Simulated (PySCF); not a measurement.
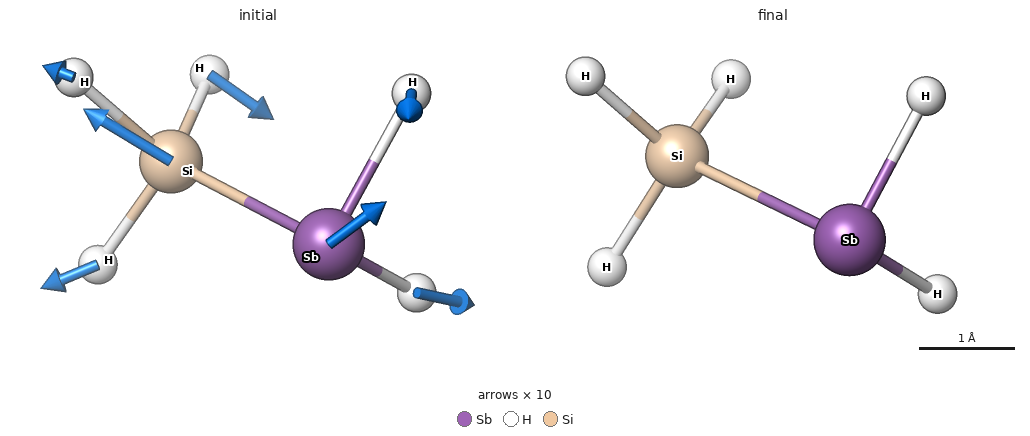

The structure of SiSbH₅ before (left) and after (right) a relaxation, at one scale. The blue arrows give the displacements, magnified 10 times.

Style: ball-and-stick. Shown at a tilt.

The start comes from GFN2-xTB. Its atoms were then displaced at random by about 0.03 Å.

These are results of PySCF, PBE0-D3(BJ)/def2-SVP geometry optimisation, gas phase, not measurements. 

What changed between the two?

The Si atom moves most after the best rigid fit: 0.11 Å. Largest moves by element: Si 0.11 Å, H 0.09 Å, Sb 0.08 Å. Some distances before and after: Sb–Si 2.469 → 2.583 Å, H–Sb 1.813 → 1.716 Å, H–Sb 1.640 → 1.717 Å, H–Si 1.568 → 1.495 Å. Bond angles that change, for instance: Sb–Si–H 120.9° → 112.7°, H–Si–H 101.8° → 109.1°, H–Sb–H 88.0° → 91.2°. After 5 geometry steps the energy has fallen by 0.288 eV.

Time and hardware: the PBE0-D3(BJ)/def2-SVP geometry optimisation behind this (7 atoms in its input) took 9.9 s on one thread of Arm Neoverse V2, with a peak memory of 0.28 GiB. The host was shared with other jobs.
